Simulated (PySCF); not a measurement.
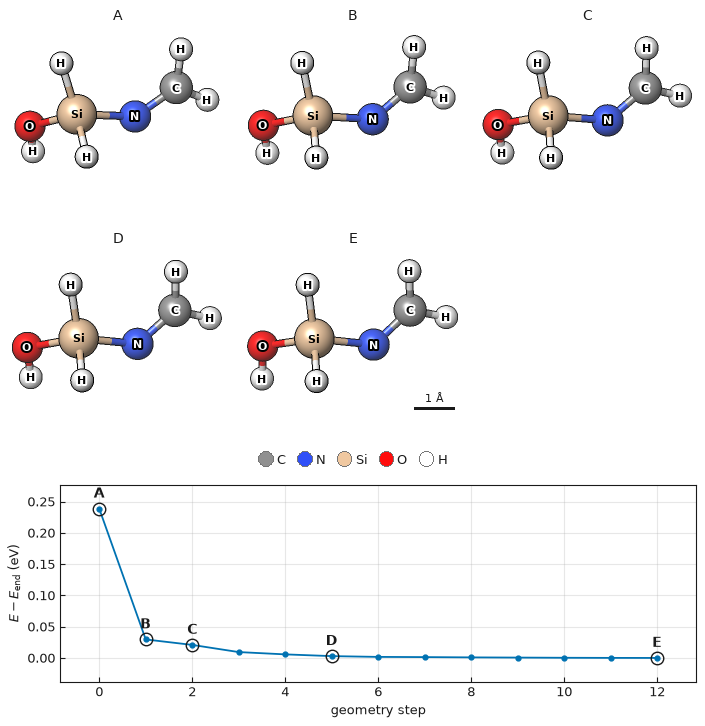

Frames of a relaxation of CH$_{5}$NOSi, marked on the history of the run. The picture is a ball-and-stick view, seen from a free direction.

The start comes from GFN2-xTB. Its atoms were then displaced at random by about 0.01 Å.

The calculation used PBE0-D3(BJ)/def2-SVP geometry optimisation, gas phase in PySCF 2.14.0, density-fitted response routines. 

What happens along the run?

The atom that moves furthest after the best rigid fit is an H atom (0.29 Å). By element the largest moves are H 0.29 Å, N 0.16 Å, O 0.11 Å, Si 0.10 Å, C 0.03 Å. Near-neighbour distances that change, for instance: O–Si 1.589 → 1.658 Å, H–Si 1.453 → 1.493 Å, H–O 0.927 → 0.962 Å, C–H 1.087 → 1.113 Å. Among the angles between lasting bonds that change: C–N–Si 135.3° → 125.5°, Si–O–H 122.8° → 116.1°, N–Si–H 117.9° → 113.0°. Over 12 geometry steps the energy falls by 0.239 eV. The run took 25 s on 1 thread of Arm Neoverse V1, with other jobs on the host. From step 0 to 1: an H atom moves most (0.16 Å), energy −0.209 eV. From step 1 to 2: an H atom moves most (0.07 Å), energy −0.009 eV. From step 2 to 5: an H atom moves most (0.08 Å), energy −0.018 eV. From step 5 to 12: an H atom moves most (0.12 Å), energy −0.003 eV.
